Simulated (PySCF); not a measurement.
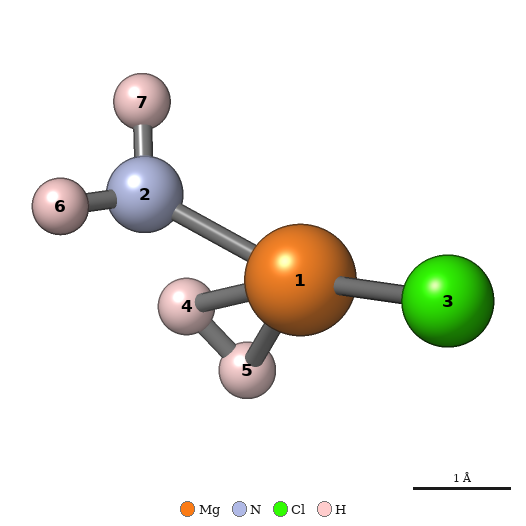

Simulated data, not a measurement (program: PySCF).

The view is orthographic, and the bar gives the scale. Geometry: start.

Write Cartesian coordinates in Å in the frame of the picture: x to the right, y up, z towards the viewer, origin at the mean of the atomic positions.

```xyz
7
ClH4MgN
Mg   0.85  -0.30   0.47
N   -0.77   0.59  -0.03
Cl   2.39  -0.52   1.94
H   -0.33  -0.57  -1.13
H    0.30  -1.24  -1.36
H   -1.64   0.47   0.47
H   -0.80   1.56  -0.35
```

The PBE0-D4/def2-SVP run behind this (7 atoms in its input) took 34 s of wall time on 4 threads of virtual AMD Turin. The host was shared with other jobs, which can slow a run.
